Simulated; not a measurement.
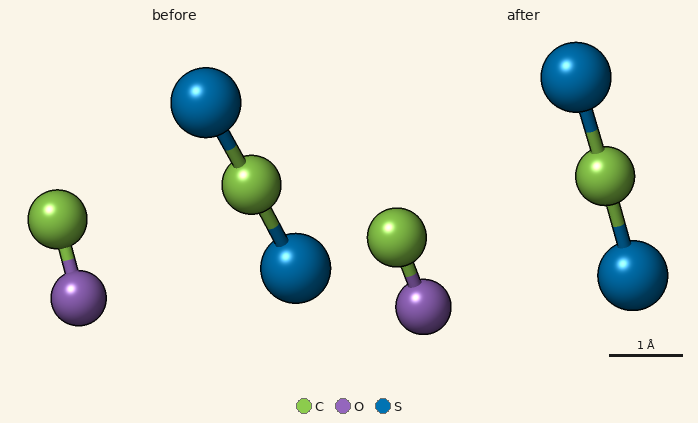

The structure of C₂S₂O (coarse preliminary run) before (left) and after (right) a relaxation, at one scale.

Style: ball-and-stick. Shown from a free direction.

Computed with an electronic-structure code, RKS PBE-D4/def2-SVP. (force threshold 0.03 eV/Å; at most 250 steps)

Summarise the run.

Answer. After 9 accepted moves (10 points after the start) the energy has fallen by 16.4 kJ/mol. The largest force component goes from 1.7 to 0.012 eV/Å. The line search rejected the trial step at point 8 of the run, counted from 0. The forces were under the threshold at step 7 (counted from 0), but the run went on from there. An S atom moves most after the best rigid fit: 0.50 Å. Largest moves by element: S 0.50 Å, C 0.37 Å, O 0.24 Å. Near-neighbour distances that change, for instance: C–S 2.738 → 3.556 Å, C–S 1.550 → 1.569 Å, C–O 1.131 → 1.142 Å. The run took 4.2 s on 4 threads of Intel Xeon Platinum 8488C, with other jobs on the host.

Limits of the set-up: the start holds two separate molecules, 2.7 Å apart at their closest, whose relative position is a soft coordinate.
